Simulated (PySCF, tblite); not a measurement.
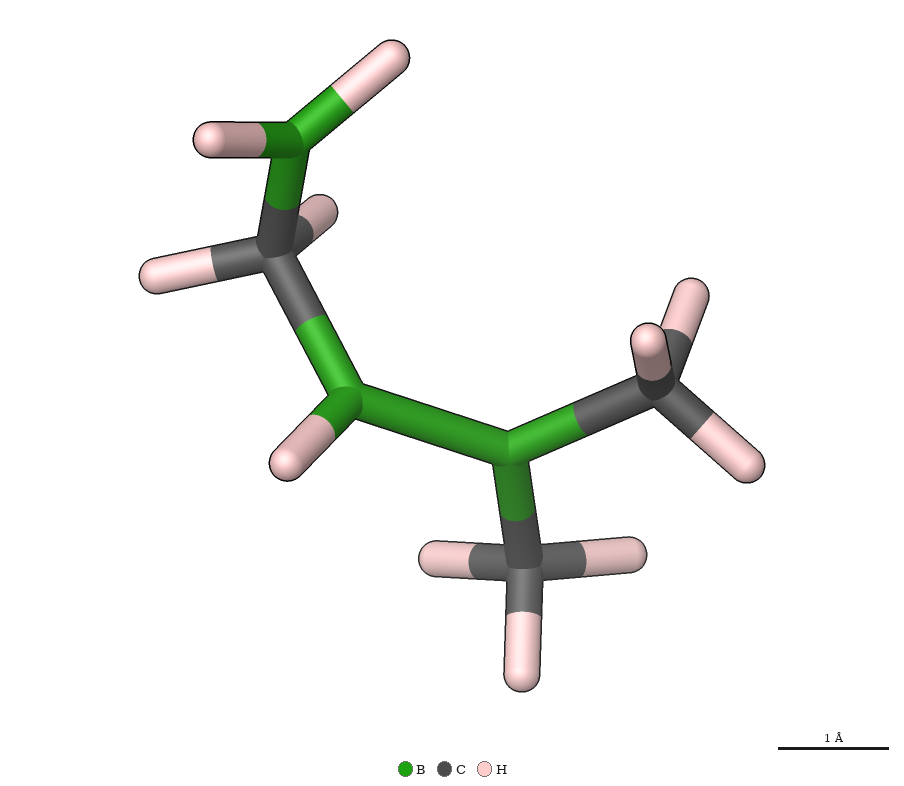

Stick drawing of a structure.

Computed geometry: GFN2-xTB optimisation. A GFN2-xTB frequency run at this geometry shows a minimum.

Question: Count the atoms of each element.

Answer: C₃H₁₁B₃, 17 atoms: 3 carbon, 11 hydrogen and 3 boron.

Question: Describe its rings.

Answer: It has no ring.

Question: Write the SMILES.

Answer: BCBB(C)C

Question: Count the bonded pairs by element.

Answer: 8 C–H, 4 C–B, 3 B–H, 1 B–B.

Question: What is the point group of this geometry?

Answer: C1.

The parts below concern this one geometry. Atoms keep their numbers from picture to picture.

**Shape**

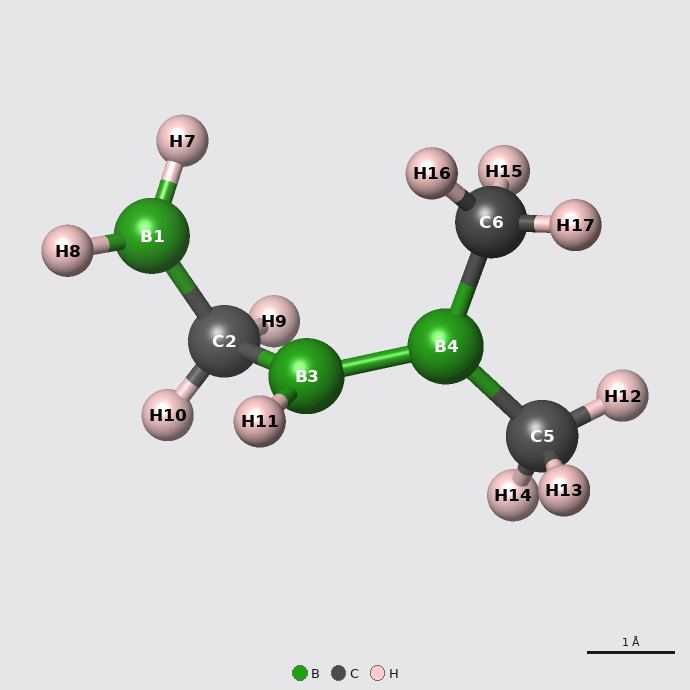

Numbered structure. A GFN2-xTB frequency run at this geometry shows a minimum.

Question: What is the geometry at C2?

Answer: C2 has 4 neighbours (B1 at 1.56, B3 at 1.59, H9 at 1.09, H10 at 1.09 Å); the arrangement is tetrahedral.

Question: Describe the coordination of atom 5.

Answer: C5 has 4 neighbours (B4 at 1.59, H12 at 1.09, H13 at 1.09, H14 at 1.09 Å); the arrangement is tetrahedral.

Question: Describe the coordination of atom 3.

Answer: B3 has 3 neighbours (C2 at 1.59, B4 at 1.64, H11 at 1.18 Å); the arrangement is trigonal planar.

Question: Describe the coordination of atom 1.

Answer: B1 has 3 neighbours (C2 at 1.56, H7 at 1.17, H8 at 1.17 Å); the arrangement is trigonal planar.

Question: What is the dihedral angle B1–C2–B3–B4?

Answer: 106° in size, that is anticlinal.

**Dipole moment**

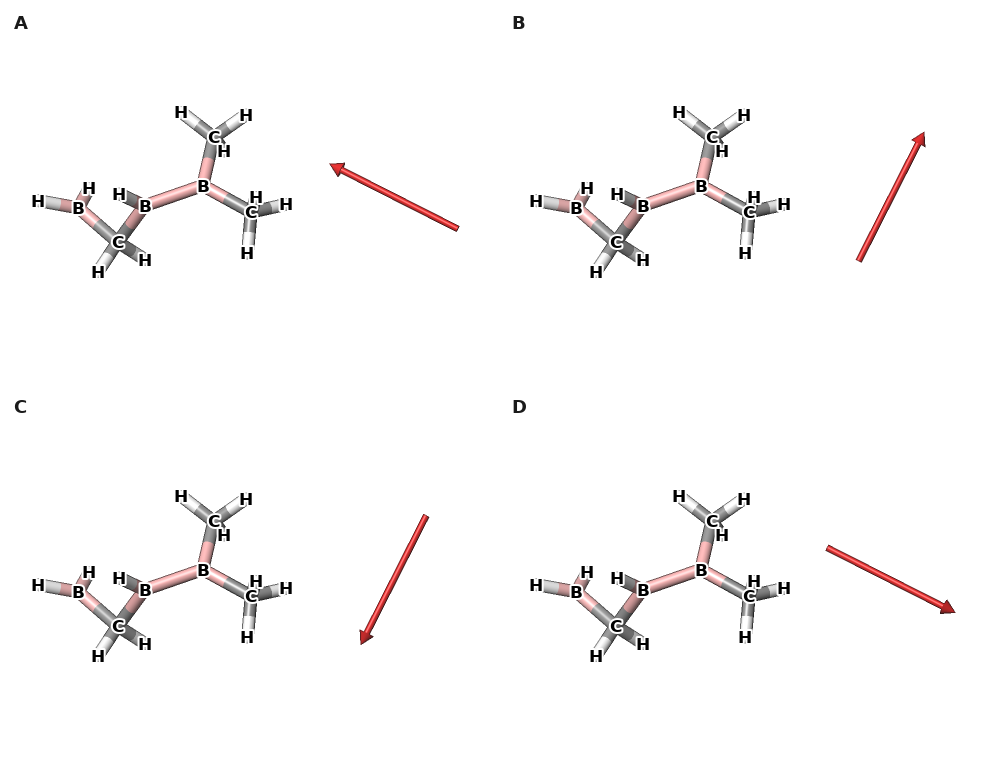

The same molecule four times, each with an arrow. A GFN2-xTB frequency run at this geometry shows a minimum. Properties computed with PBE0/pcSseg-1, gas phase (PySCF 2.14.0).

Question: Which arrow points along the dipole moment, from the negative to the positive end?

Answer: D. The dipole moment is 0.83 D.

**NMR shielding**

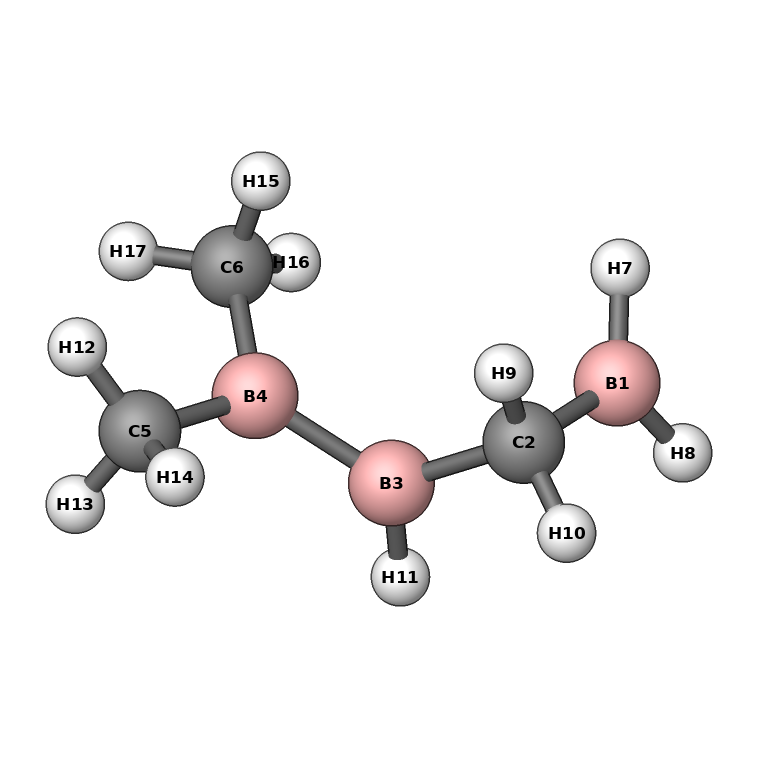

A GFN2-xTB frequency run at this geometry shows a minimum. Properties computed with GIAO PBE0/pcSseg-1 NMR shielding, non-relativistic, gas phase (PySCF 2.14.0). Principal shieldings σ11 ≤ σ22 ≤ σ33, span Ω = σ33 − σ11, skew κ = 3(σiso − σ22)/Ω.

Question: Which C atom has the most anisotropic shielding?

Answer: C2, with a span of 168 ppm.

Give the shielding tensors of the C atoms.

```tsv
atom	σ11	σ22	σ33	σiso	Ω	κ
C2	32.2	142.8	200.2	125.1	168.0	−0.32
C5	150.1	178.1	186.7	171.6	36.5	−0.53
C6	150.2	177.8	193.8	173.9	43.6	−0.27
```

Shieldings and span in ppm.

**Electronic properties**

A GFN2-xTB frequency run at this geometry shows a minimum. Method: CAM-B3LYP/def2-SVPD, gas phase (PySCF 2.14.0). Excitations: vertical, linear response.

Question: Estimate the mean static polarisability.

Answer: 79.0 bohr³.

Question: Estimate the lowest vertical singlet excitation.

Answer: 4.48 eV.

Question: Estimate the HOMO energy (Kohn–Sham orbital).

Answer: −9.01 eV.

Question: Estimate the LUMO energy (Kohn–Sham orbital).

Answer: −0.85 eV.

The geometry is semi-empirical. Around B such bond lengths and angles can be off by a tenth of an ångström or more and by several degrees, and values that hang on the shape move with them.

Wall time of the runs with 17 atoms in the input: PBE0/pcSseg-1 NMR shielding in PySCF, 33 s; TDDFT CAM-B3LYP/def2-SVPD in PySCF, 65 s. They ran on one thread of Arm Neoverse N1. The times give a sense of scale, and aren't a controlled comparison. The hosts were shared with other jobs.
